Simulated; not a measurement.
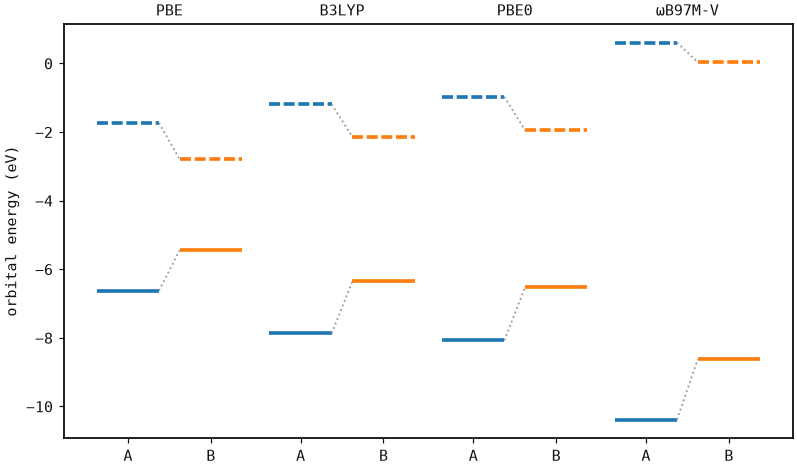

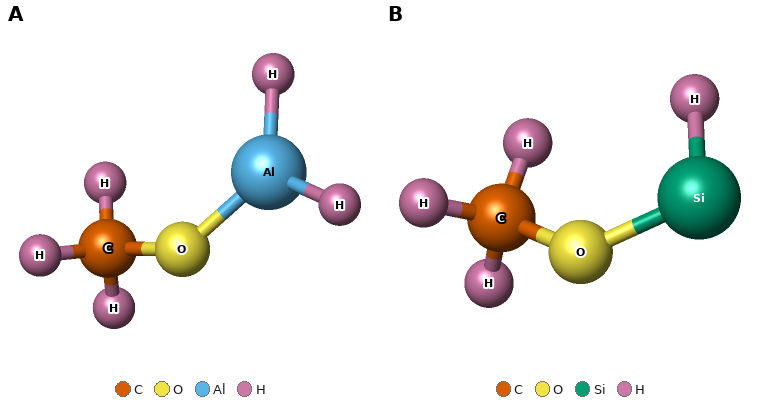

One change: A, CH₅AlO (SMILES C[O][AlH2]), becomes B, CH₄OSi (SMILES CO[SiH]). AlH₂ on O is replaced by SiH. HOMO (solid) and LUMO (dashed) computed in def2-TZVPP at PBE0-D4/def2-TZVP geometries, both minima by their frequencies, gas phase. Empty levels above zero depend strongly on the basis.

What does the change do to HOMO and LUMO?

Answer. PBE: the HOMO rises by 1.18 eV, the LUMO falls by 1.06 eV, and the separation goes from 4.89 to 2.65 eV. B3LYP: the HOMO rises by 1.51 eV, the LUMO falls by 0.95 eV, and the separation goes from 6.68 to 4.22 eV. PBE0: the HOMO rises by 1.55 eV, the LUMO falls by 0.98 eV, and the separation goes from 7.11 to 4.58 eV. ωB97M-V: the HOMO rises by 1.76 eV, the LUMO falls by 0.57 eV, and the separation goes from 10.99 to 8.66 eV.

Do the functionals agree on the effect?

Answer. They agree on the direction for both levels; the HOMO shift lies between 1.18 and 1.76 eV and the LUMO shift between −1.06 and −0.57 eV, while the separations themselves differ by up to 6.1 eV between functionals.
